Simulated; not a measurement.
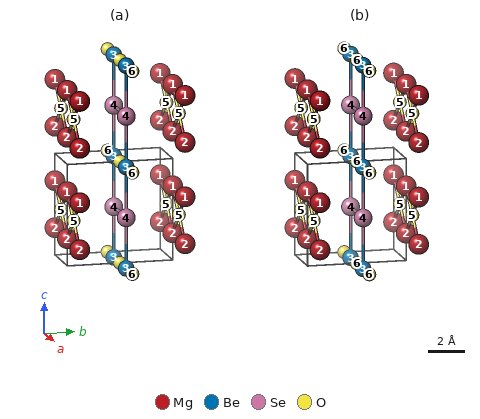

The structure of solid Mg₂BeSeO₂ (a generated structure, set up in Pmmm) before (left) and after (right) a relaxation, at one scale.

Style: ball-and-stick. Shown: the cell of the calculation, repeated 2 × 1 × 2 with one cell outlined, slightly off an axis.

Theory: DFT PBE, scalar-relativistic, plane waves, PAW. Settings: plane-wave cutoff 420 eV; k-point mesh 14 × 6 × 6; occupations gaussian; smearing width 0.1 eV; no spin polarisation; cell and atoms relaxed; force threshold 0.01 eV/Å; at most 80 steps.

Describe what moved and what it gained.

Answer. The run was cut off at its time limit before the program reported convergence, but its last step already meets the force threshold: the largest component is 0.00068 eV/Å against 0.01 eV/Å. The pressure is within 0.01 GPa of its target. After 4 accepted moves (5 points after the start) the energy has fallen by 4.0 meV per atom. The largest force component goes from 0.0027 to 0.00068 eV/Å. The pressure goes from 0.09 to 0.01 GPa. The line search rejected the trial step at point 4 of the run, counted from 0. No atom moves by more than 0.005 Å relative to the cell. Cell: a 2.869 → 2.899 Å (+1.1 %), b 6.142 → 5.754 Å (−6.3 %), c 5.883 → 5.907 Å (+0.4 %). Volume −4.9 %. Among the contacts that change: Se4–Se4 2.869 → 2.899 Å, Mg1–O5 1.978 → 1.995 Å, Mg1–Mg2 2.723 → 2.740 Å, Be3–O6 1.434 → 1.450 Å. The space group stays Pmmm (No. 47). Cost: 2.8 min on 1 thread of AMD EPYC 7R43 64-Core Processor (Zen 3) (shared host), peak memory 0.63 GiB.
